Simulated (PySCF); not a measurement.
# C$_{2}$H$_{5}$GeO$_{3}$ (charge −1): NMR shielding calculation

- system: C$_{2}$H$_{5}$GeO$_{3}$, charge −1
- method: GIAO PBE0/def2-SVP NMR shielding, non-relativistic, gas phase (PySCF 2.14.0)

The geometry comes from this level: GFN2-xTB. Figures and captions count atoms from 1; the log counts them from 0 in places.

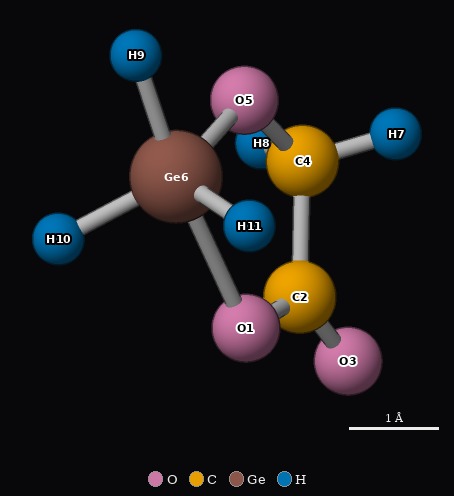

Figure 1. The input geometry (ball-and-stick view, seen at a tilt; atoms are numbered from 1 in the order of the input). Sticks mark near contacts.

### Input file
```
{"job": {"kind": "nmr", "xc": "PBE0", "basis": "def2-SVP", "pop": true}, "charge": -1, "multiplicity": 1}
O     -0.131951     1.060123    -0.965582
C     -1.231079     0.513811    -0.688256
O     -2.335941     0.790347    -1.142252
C     -1.121356    -0.633506     0.348592
O      0.181941    -0.836012     0.772698
Ge     1.531604     0.166288     0.137957
H     -1.765682    -0.378945     1.202604
H     -1.517892    -1.547427    -0.116769
H      2.531401    -0.633105     1.033429
H      2.108067    -0.080657    -1.241995
H      1.756313     1.581755     0.633610
```

The first line tells a small driver script what to run in PySCF; the rest is the geometry in Å.

Run on 1 CPU thread, shared host.

Launched with:
```bash
OMP_NUM_THREADS=1 python <driver script> task.json out
```

### What the program printed
```
coarse grid: 45680 points
cycle   1  E = -2380.6188599055  dE =  3.178e-01  |g| = 1.204e+00  |ddm| = 3.519e+00
cycle   2  E = -2380.2102960135  dE =  4.086e-01  |g| = 1.912e+00  |ddm| = 2.971e+00
cycle   3  E = -2380.8814972022  dE = -6.712e-01  |g| = 1.343e-01  |ddm| = 1.942e+00
cycle   4  E = -2380.8833819955  dE = -1.885e-03  |g| = 1.009e-01  |ddm| = 2.003e-01
cycle   5  E = -2380.8851568699  dE = -1.775e-03  |g| = 3.085e-02  |ddm| = 1.001e-01
cycle   6  E = -2380.8853370439  dE = -1.802e-04  |g| = 5.498e-03  |ddm| = 2.979e-02
cycle   7  E = -2380.8853431462  dE = -6.102e-06  |g| = 1.218e-03  |ddm| = 6.713e-03
final grid: 95944 points
cycle   8  E = -2380.8853765137  dE =  2.127e-07  |g| = 1.731e-03  |ddm| = 3.344e-03
cycle   9  E = -2380.8853756577  dE =  8.560e-07  |g| = 2.757e-03  |ddm| = 3.918e-03
cycle  10  E = -2380.8853770549  dE = -1.397e-06  |g| = 2.603e-04  |ddm| = 2.479e-03
cycle  11  E = -2380.8853770670  dE = -1.207e-08  |g| = 4.766e-05  |ddm| = 2.680e-04
cycle  12  E = -2380.8853770674  dE = -3.752e-10  |g| = 1.537e-05  |ddm| = 5.010e-05
```

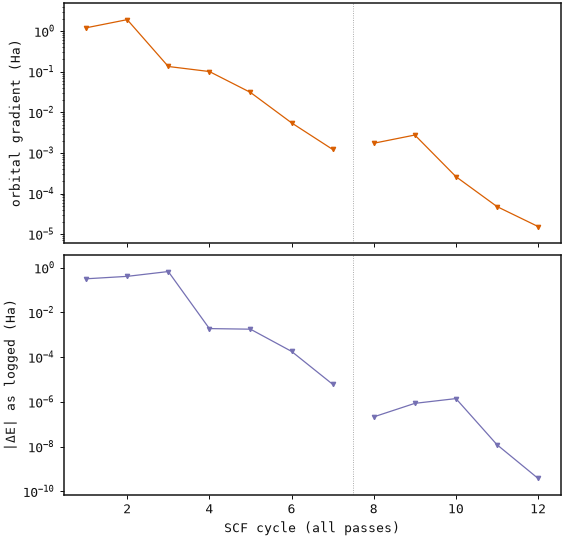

Figure 2. Convergence of the self-consistent field: orbital gradient and size of the energy change against the SCF cycle. The dotted line marks the change from a coarse to the final integration grid. The first 7 cycles use a coarse grid, the final grid takes over at cycle 8, and the field converges after 12 cycles in all.

```
converged SCF energy = -2380.8853770674

GIAO shielding tensors (ppm)
atom      isotropic    diamagn.    paramagn.     s11        s22        s33       span
  0 O       63.321     401.290    -337.969   -138.190     33.043    295.109    433.299
  1 C       28.835     253.224    -224.390    -43.286     42.792     86.998    130.284
  2 O       24.989     395.683    -370.694   -193.583    -68.509    337.060    530.643
  3 C      134.342     248.949    -114.607    111.081    115.789    176.155     65.075
  4 O      311.027     397.143     -86.116    264.108    305.121    363.852     99.744
  5 Ge    1609.566    2751.403   -1141.837   1444.108   1548.858   1835.731    391.623
  6 H       28.688      30.898      -2.210     23.902     27.820     34.342     10.441
  7 H       28.689      30.900      -2.210     23.902     27.822     34.344     10.442
  8 H       27.104      29.265      -2.160     19.919     23.316     38.078     18.159
  9 H       26.638      29.354      -2.716     19.601     22.710     37.604     18.003
 10 H       26.630      29.343      -2.713     19.598     22.707     37.585     17.987
```

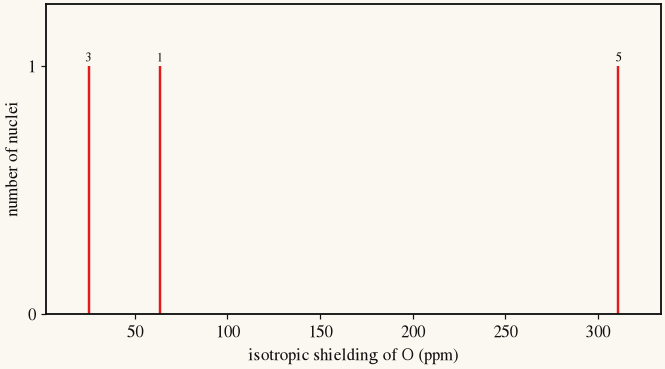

Figure 3. Isotropic shieldings of the oxygen nuclei in this fixed geometry, labelled by atom number; shielding grows to the right, so chemical shift grows to the left. The least shielded is O3 (25.0 ppm), the most shielded O5 (311.0 ppm).

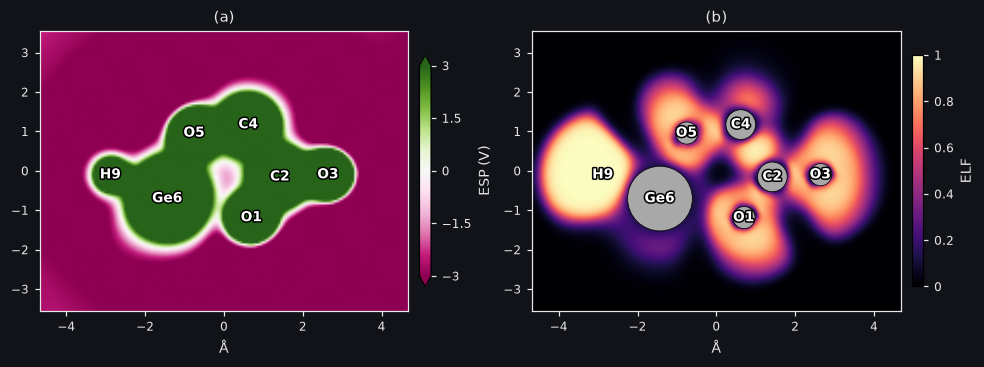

Figure 4. (a) molecular electrostatic potential; (b) ELF on the plane of atoms O3, C2 and C4. Grey discs, where drawn, cover atomic cores. Atoms in the plane: O, C, Ge and H. C–O (1.23 Å): the ELF peaks at about 0.90 between the atoms; a double or triple bond. Ge–O (1.80 Å): the ELF peaks at about 0.85 in the valence shell of O, 0.6 Å from its nucleus, and is about 0.30 at the midpoint. C–O (1.39 Å): the ELF peaks at about 0.90 between the atoms, which marks a shared but strongly polarised pair.

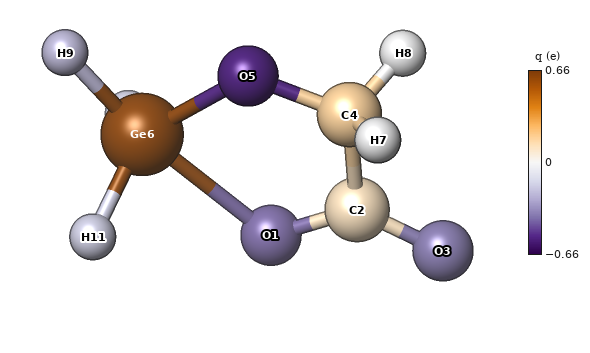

Figure 5. Mulliken charges, as the colour of each atom (ball-and-stick view, seen at a tilt; atoms are numbered from 1 in the order of the input). By element: O −0.54 to −0.39, C +0.12 to +0.17, Ge +0.63 and H −0.22 to −0.01 e.

### Results in brief

| quantity | value |
| --- | --- |
| outcome | converged |
| total energy | −2380.885377 hartree |
| HOMO | −1.85 eV |
| LUMO | 5.73 eV |
| isotropic shielding, O | 25.0 to 311.0 ppm |
| isotropic shielding, C | 28.8 to 134.3 ppm |
| isotropic shielding, Ge | 1609.6 ppm |
| isotropic shielding, H | 26.6 to 28.7 ppm |
| wall time | 13 s |
| peak memory | 0.67 GiB |

Settings chosen away from the usual ones: PBE0/def2-SVP. Spin–orbit coupling is left out, which matters for the heavy atoms.

Hardware: one thread of Arm Neoverse V2. The machine was shared with other jobs.
